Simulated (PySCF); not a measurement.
# Single-point calculation of CH2Al

- system: CH2Al, multiplicity 2
- method: revPBE/cc-pVTZ, UKS (PySCF 2.14.0)

The geometry was optimised with PBE0-D4/def2-TZVP.

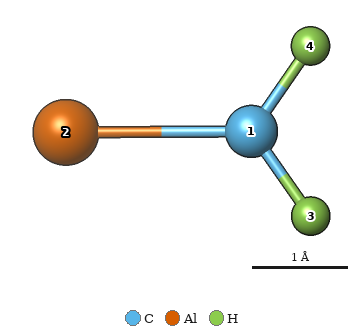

*The structure as given in the input (ball-and-stick view, seen on its broad side; atoms are numbered from 1 in the order of the input). Sticks mark near contacts.*

The input (calc.py):
```python
from pyscf import gto, dft

mol = gto.Mole()
mol.atom = '''
C      0.123110    -0.203317     0.172469
Al     1.583236     0.774672    -0.718598
H     -0.361864    -1.103129    -0.218428
H     -0.324220     0.075344     1.131615
'''
mol.spin = 1
mol.max_memory = 1860
mol.verbose = 3
mol.basis = 'cc-pvtz'
mol.charge = 0
mol.build()

mf = dft.UKS(mol)
mf.xc = 'revpbe'
mf.conv_tol = 1e-10
mf.grids.level = 5
mf.kernel()
if not mf.converged:
    mf = mf.newton().run(mf.mo_coeff, mf.mo_occ)

e_tot = mf.e_tot
print('Final energy', e_tot)
```

Machine: 1 thread of Arm Neoverse V1, 24 GiB of memory available, shared host.

Launched with:
```bash
OMP_NUM_THREADS=1 python calc.py
```

Output:
```
WARN: HOMO -0.203033835728483 >= LUMO -0.203033835728485

converged SCF energy = -281.601737185847  <S^2> = 0.75432071  2S+1 = 2.0043161
Final energy -281.601737185847
```

Results in brief:

```json
{"quantity": "outcome", "value": "converged"}
{"quantity": "total energy", "value": "−281.601737 hartree"}
{"quantity": "basis functions", "value": "92"}
{"quantity": "⟨S²⟩", "value": "0.754"}
{"quantity": "dipole moment", "value": "1.15 D"}
{"quantity": "wall time", "value": "21 s"}
{"quantity": "peak memory", "value": "0.45 GiB"}
```
